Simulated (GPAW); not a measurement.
## Local fields in the sheet polarisability of LiBr (honeycomb monolayer)

What do local fields do to the response of LiBr (honeycomb monolayer)?

Method: LDA and many-body steps on it, plane waves, in GPAW 26.7.0.

## (1) Set-up

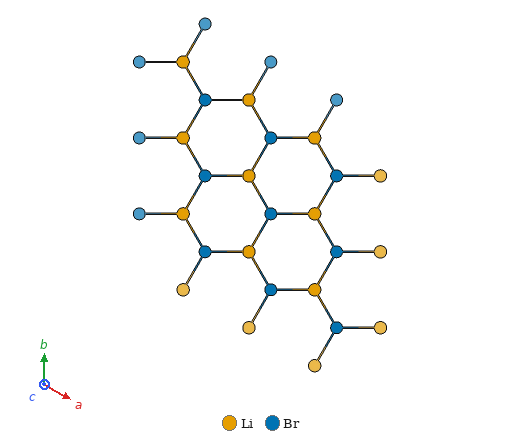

The starting structure, seen from above (lithium orange, bromine blue). 3×3×1 cells are drawn. Some periodic images of atoms are drawn too.

The cell holds 2 atoms: 1 Li and 1 Br. Cell: a = 4.156 Å, b = 4.156 Å, c = 11.400 Å, α = 90.0°, β = 90.0°, γ = 120.0°. Vacuum lies along c.

Structure file:

```xyz
2
Lattice="4.1555 0.0000 0.0000 -2.0778 3.5988 0.0000 0.0000 0.0000 11.4000" Properties=species:S:1:pos:R:3
Li    0.0000    2.3992    5.6829
Br    2.0778    1.1996    5.7172
```

The structure was relaxed with LDA. The runs that relaxed it are not among those shown.

## (2) Empty states on the mesh, 18×18×1 mesh, 226 bands

This step: GPAW 26.7.0; DFT, LDA, plane waves, PAW.

The sums over transitions need many empty states on a uniform mesh; this step solves for them.

run.py

```python
import json
import numpy as np
from gpaw.mpi import world
from gpaw import GPAW

calc = GPAW('gs.gpw').fixed_density(kpts={'size': (18, 18, 1), 'gamma': True},
    nbands=263,
    convergence={'bands': 226},
    txt='nscf.txt')
calc.write('full.gpw', mode='all')
res = {}
kpts = calc.get_ibz_k_points()
res['kpts'] = kpts
res['eigenvalues'] = [calc.get_eigenvalues(kpt=k) for k in range(len(kpts))]
res['n_electrons'] = calc.get_number_of_electrons()

if world.rank == 0:
    with open('result.json', 'w') as f:
        json.dump(res, f, default=lambda x: x.tolist())
```

Launch:

```console
$ mpirun -n 4 gpaw python run.py
```

Numbers of over 12 decimals in the logs are rounded to 6 here.

Output:

```text
Diagonalizing LCAO Hamiltonian
Converting LCAO to pw mode
convergence criteria:
- Maximum integral of absolute [eigenst]ate change: 4e-08 eV^2 / valence electron
maximum number of iterations: 100

SCF iterations
|iter     |     time |      energy | eigst |  dens |
|iter:   1|  |             | +5.06 |       |
|iter:   2|  |             | +3.84 |       |
|iter:   3|  |             | +2.73 |       |
[...]
|iter:  15|  |             | -6.88 |       |
|iter:  16|  |             | -7.18 |       |
|iter:  17|  |             | -7.52c|       |
SCF steps: 17
  __  _  _
 | _ |_)|_||  |
 |__||  | ||/\| - 26.7.0

Input parameters:
  mode=PW(ecut=600.0),
  convergence={'bands': 226},
  gpts=array([24, 24, 70]),
  kpts=MonkhorstPack(size=(18, 18, 1), gamma=True),
  maxiter=100,
  nbands=263,
  occupations=Occupations(name='fermi-dirac', width=0.001, fixmagmom=False),
  parallel={},
  xc=XC(name='LDA')
# Writing to full.gpw (mode='all')
  [... matrices ...]

timing:  # [seconds]
  Total: 0.757  # ━━━━━━━━━━━━━━━━━━━━━━━━━━━━━━━━━━━━━━━━━━━━━━━━━━━━━━━━━━━
```

Elapsed: 9.6 min, on 4 MPI ranks of Arm Neoverse V1, shared host; peak memory 2 GiB; 38 min of CPU time.

This step gave:

* gap: 5.247 eV
* k of the valence top: 0.3333, 0.3333, 0
* k of the conduction bottom: 0, 0, 0
* least direct gap: 5.397 eV
* k points computed: 37
* lowest point of the top converged band, above the valence top: 70.6176 eV

On this mesh the gap is 5.247 eV.

## (3) RPA response

The response function is computed on a frequency grid, with local fields up to the given cutoff.

This step: linear response, RPA, on LDA, plane waves, PAW.

run.py

```python
import json
import numpy as np
from gpaw.mpi import world
from gpaw.response.df import DielectricFunction

df = DielectricFunction('full.gpw',
    ecut=50,
    nbands=226,
    eta=0.2,
    frequencies={'type': 'nonlinear', 'domega0': 0.05, 'omega2': 10.0},
    intraband=False,
    truncation='2D',
    txt='df.txt')
res = {'optical': {}, 'eels': []}
for d in 'x':
    y0, y = df.get_polarizability(direction=d, xc='RPA', filename=None)
    res['optical'][d] = [y0.real, y0.imag, y.real, y.imag]
res['w'] = df.get_frequencies()
for q_c in [[0.0555555556, 0, 0], [0.2222222222, 0, 0], [0.5, 0, 0], [0.7777777778, 0, 0], [1.2222222222, 0, 0]]:
    res['eels'].append(df.get_eels_spectrum(q_c=q_c, xc='RPA', filename=None))

if world.rank == 0:
    with open('result.json', 'w') as f:
        json.dump(res, f, default=lambda x: x.tolist())
```

Launch:

```console
$ mpirun -n 4 gpaw python run.py
```

Output:

```text
Using integrator: PointIntegrator
NonLinearFrequencyDescriptor(from 0.000 to 87.042 eV, 379 points)
Nonperiodic BCs:  [False False  True]
Using integrator: PointIntegrator
NonLinearFrequencyDescriptor(from 0.000 to 87.042 eV, 379 points)
Nonperiodic BCs:  [False False  True]

Calculating chi0 body with:
    Ground state adapter containing:
    Number of spins: 1
    Number of kpoints: 324
    Number of irreducible kpoints: 37
    Number of completely occupied states: 4
    Number of partially occupied states: 4
    Occupied states memory: 2.4609375 M / cpu

    Linear response parametrization:
    q_c: [0.0, 0.0, 0.0]
    Number of frequency points: 379
    Planewave cutoff: 50.0
    Number of bands: 226
    Number of planewaves: 139
    Broadening (eta): 0.2
    comm.size: 4
    kncomm.size: 4
    blockcomm.size: 1

    Memory estimate of potentially large arrays:
        chi0_wGG: 111.734909 M / cpu
Integrating chi0 body.

Symmetries of q_c:
    Direct symmetries (Uq -> q): 6
    Indirect symmetries (TUq -> q): 6
In total 12 allowed symmetries.

  [... matrices ...]
37 groups of equivalent kpoints. 88.580247% reduction.

Integral kind: spectral function

Calculating chi0 optical extensions with:
    Ground state adapter containing:
    Number of spins: 1
    Number of kpoints: 324
    Number of irreducible kpoints: 37
    Number of completely occupied states: 4
    Number of partially occupied states: 4
    Occupied states memory: 2.4609375 M / cpu

    Linear response parametrization:
    Number of frequency points: 379
    Planewave cutoff: 50.0
    Number of bands: 226
    Number of planewaves: 139
    Broadening (eta): 0.2
Integrating chi0 head and wings.

Symmetries of q_c:
    Direct symmetries (Uq -> q): 6
    Indirect symmetries (TUq -> q): 6
In total 12 allowed symmetries.

  [... matrices ...]
37 groups of equivalent kpoints. 88.580247% reduction.

Integral kind: spectral function wings

Calculating chi0 body with:
    Ground state adapter containing:
    Number of spins: 1
    Number of kpoints: 324
    Number of irreducible kpoints: 37
    Number of completely occupied states: 4
    Number of partially occupied states: 4
    Occupied states memory: 2.4609375 M / cpu

    Linear response parametrization:
    q_c: [0.0555555556, 0.0, 0.0]
    Number of frequency points: 379
    Planewave cutoff: 50.0
    Number of bands: 226
    Number of planewaves: 143
    Broadening (eta): 0.2
    comm.size: 4
    kncomm.size: 4
    blockcomm.size: 1

    Memory estimate of potentially large arrays:
        chi0_wGG: 118.258224 M / cpu
Integrating chi0 body.

Symmetries of q_c:
    Direct symmetries (Uq -> q): 2
    Indirect symmetries (TUq -> q): 0
In total 2 allowed symmetries.

  [... matrices ...]
171 groups of equivalent kpoints. 47.222222% reduction.

Integral kind: spectral function

[... 4 further calls ...]
```

Run time: 3.5 min. Hardware: 4 MPI ranks; peak memory 2.5 GiB.

Numbers from this step:

```
static polarisability of the sheet (Å) : 0.4208
the same without local fields          : 0.5742
```

The static value is 0.42.

The Im polarisability of the sheet has structure finer than the step of the table below, so its rows give means over 2.5 eV, whole bins alone (the curve runs from 0 to 39.8 eV). Peaks (eV: height): xx, no local fields 7.20: 1.66, 9.00: 1.47; xx, local fields 7.20: 0.996, 9.20: 0.789, 16.60: 0.352.

RPA, broadening 0.2 eV. Table of Im polarisability of the sheet by photon energy; means over each step:

```
photon energy (eV)  xx, no local fields (Å)  xx, local fields (Å)
               2.5                   0.0115               0.00772
               5.0                    0.180                 0.135
               7.5                     1.14                 0.716
              10.0                     1.02                 0.680
              12.5                    0.382                 0.355
              15.0                    0.260                 0.185
              17.5                    0.141                 0.220
              20.0                   0.0744                 0.117
              22.5                   0.0474                0.0786
              25.0                   0.0303                0.0676
              27.5                   0.0201                0.0509
              30.0                   0.0153                0.0369
              32.5                   0.0103                0.0370
              35.0                  0.00716                0.0238
              37.5                  0.00471                0.0157
```

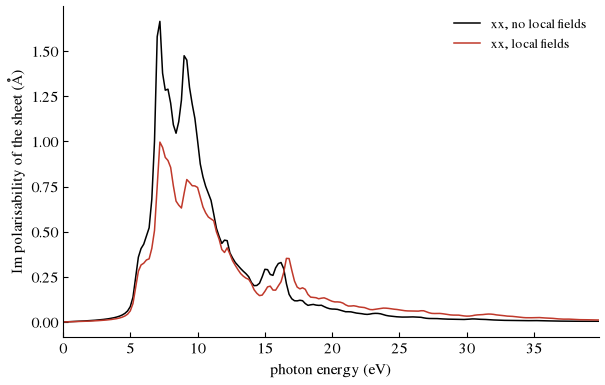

Im polarisability of the sheet against photon energy.

## (4) RPA response, local-field cutoff (18×18×1 mesh, 226 bands, screening to 5 eV, broadening 0.2 eV)

run.py: that of step 3 with these lines changed.

```diff
@@ -6,3 +6,3 @@
 df = DielectricFunction('full.gpw',
-    ecut=50,
+    ecut=5,
     nbands=226,
@@ -18,3 +18,3 @@
 res['w'] = df.get_frequencies()
-for q_c in [[0.0555555556, 0, 0], [0.2222222222, 0, 0], [0.5, 0, 0], [0.7777777778, 0, 0], [1.2222222222, 0, 0]]:
+for q_c in [[0.5, 0, 0]]:
     res['eels'].append(df.get_eels_spectrum(q_c=q_c, xc='RPA', filename=None))
```

Launch:

```console
$ mpirun -n 4 gpaw python run.py
```

Output:

```text
Using integrator: PointIntegrator
NonLinearFrequencyDescriptor(from 0.000 to 87.042 eV, 379 points)
Nonperiodic BCs:  [False False  True]
Using integrator: PointIntegrator
NonLinearFrequencyDescriptor(from 0.000 to 87.042 eV, 379 points)
Nonperiodic BCs:  [False False  True]

Calculating chi0 body with:
    Ground state adapter containing:
    Number of spins: 1
    Number of kpoints: 324
    Number of irreducible kpoints: 37
    Number of completely occupied states: 4
    Number of partially occupied states: 4
    Occupied states memory: 2.4609375 M / cpu

    Linear response parametrization:
    q_c: [0.0, 0.0, 0.0]
    Number of frequency points: 379
    Planewave cutoff: 5.0
    Number of bands: 226
    Number of planewaves: 5
    Broadening (eta): 0.2
    comm.size: 4
    kncomm.size: 4
    blockcomm.size: 1

    Memory estimate of potentially large arrays:
        chi0_wGG: 0.144577 M / cpu
Integrating chi0 body.

Symmetries of q_c:
    Direct symmetries (Uq -> q): 6
    Indirect symmetries (TUq -> q): 6
In total 12 allowed symmetries.

  [... matrices ...]
37 groups of equivalent kpoints. 88.580247% reduction.

Integral kind: spectral function

Calculating chi0 optical extensions with:
    Ground state adapter containing:
    Number of spins: 1
    Number of kpoints: 324
    Number of irreducible kpoints: 37
    Number of completely occupied states: 4
    Number of partially occupied states: 4
    Occupied states memory: 2.4609375 M / cpu

    Linear response parametrization:
    Number of frequency points: 379
    Planewave cutoff: 5.0
    Number of bands: 226
    Number of planewaves: 5
    Broadening (eta): 0.2
Integrating chi0 head and wings.

Symmetries of q_c:
    Direct symmetries (Uq -> q): 6
    Indirect symmetries (TUq -> q): 6
In total 12 allowed symmetries.

  [... matrices ...]
37 groups of equivalent kpoints. 88.580247% reduction.

Integral kind: spectral function wings

Calculating chi0 body with:
    Ground state adapter containing:
    Number of spins: 1
    Number of kpoints: 324
    Number of irreducible kpoints: 37
    Number of completely occupied states: 4
    Number of partially occupied states: 4
    Occupied states memory: 2.4609375 M / cpu

    Linear response parametrization:
    q_c: [0.5, 0.0, 0.0]
    Number of frequency points: 379
    Planewave cutoff: 5.0
    Number of bands: 226
    Number of planewaves: 6
    Broadening (eta): 0.2
    comm.size: 4
    kncomm.size: 4
    blockcomm.size: 1

    Memory estimate of potentially large arrays:
        chi0_wGG: 0.208191 M / cpu
Integrating chi0 body.

Symmetries of q_c:
    Direct symmetries (Uq -> q): 2
    Indirect symmetries (TUq -> q): 2
In total 4 allowed symmetries.

  [... matrices ...]
91 groups of equivalent kpoints. 71.913580% reduction.

Integral kind: spectral function
```

It took 40 s on 4 MPI ranks; peak memory 1.6 GiB; 2.7 min of CPU time.

Numbers from this step:

| Property | Result |
| --- | --- |
| static polarisability of the sheet (Å) | 0.5742 |
| the same without local fields | 0.5742 |

The static value is 0.57.

## (5) RPA response, fewer bands (18×18×1 mesh, 9 bands, screening to 50 eV, broadening 0.2 eV)

run.py: that of step 4 with these lines changed.

```diff
@@ -6,4 +6,4 @@
 df = DielectricFunction('full.gpw',
-    ecut=5,
-    nbands=226,
+    ecut=50,
+    nbands=9,
     eta=0.2,
@@ -18,3 +18,3 @@
 res['w'] = df.get_frequencies()
-for q_c in [[0.5, 0, 0]]:
+for q_c in []:
     res['eels'].append(df.get_eels_spectrum(q_c=q_c, xc='RPA', filename=None))
```

Launch:

```console
$ mpirun -n 4 gpaw python run.py
```

Output:

```text
Using integrator: PointIntegrator
NonLinearFrequencyDescriptor(from 0.000 to 22.515 eV, 234 points)
Nonperiodic BCs:  [False False  True]
Using integrator: PointIntegrator
NonLinearFrequencyDescriptor(from 0.000 to 22.515 eV, 234 points)
Nonperiodic BCs:  [False False  True]

Calculating chi0 body with:
    Ground state adapter containing:
    Number of spins: 1
    Number of kpoints: 324
    Number of irreducible kpoints: 37
    Number of completely occupied states: 4
    Number of partially occupied states: 4
    Occupied states memory: 2.4609375 M / cpu

    Linear response parametrization:
    q_c: [0.0, 0.0, 0.0]
    Number of frequency points: 234
    Planewave cutoff: 50.0
    Number of bands: 9
    Number of planewaves: 139
    Broadening (eta): 0.2
    comm.size: 4
    kncomm.size: 4
    blockcomm.size: 1

    Memory estimate of potentially large arrays:
        chi0_wGG: 68.986725 M / cpu
Integrating chi0 body.

Symmetries of q_c:
    Direct symmetries (Uq -> q): 6
    Indirect symmetries (TUq -> q): 6
In total 12 allowed symmetries.

  [... matrices ...]
37 groups of equivalent kpoints. 88.580247% reduction.

Integral kind: spectral function

Calculating chi0 optical extensions with:
    Ground state adapter containing:
    Number of spins: 1
    Number of kpoints: 324
    Number of irreducible kpoints: 37
    Number of completely occupied states: 4
    Number of partially occupied states: 4
    Occupied states memory: 2.4609375 M / cpu

    Linear response parametrization:
    Number of frequency points: 234
    Planewave cutoff: 50.0
    Number of bands: 9
    Number of planewaves: 139
    Broadening (eta): 0.2
Integrating chi0 head and wings.

Symmetries of q_c:
    Direct symmetries (Uq -> q): 6
    Indirect symmetries (TUq -> q): 6
In total 12 allowed symmetries.

  [... matrices ...]
37 groups of equivalent kpoints. 88.580247% reduction.

Integral kind: spectral function wings
```

Elapsed: 5.4 s, on 4 MPI ranks; peak memory 1.5 GiB.

Numbers from this step:

| Property | Result |
| --- | --- |
| static polarisability of the sheet (Å) | 0.3733 |
| the same without local fields | 0.4365 |

[end of part 1 of 2]

[Paths, hosts, dates, memory and timing lines, banners, echoed tables and standing remarks are left out of the program output.]

[Logs are printed without paths, hosts, clocks, repeated set-up lines and the standing remarks that a program may print on its own settings, such as how far it seeks lower states.]

[Runs of the session that timed out or met a known fault of the program may be left out.]

[Hosts, paths, dates, database ids (printed as entryN), source tags and the programs' standing remarks are cut or masked in the printed files.]
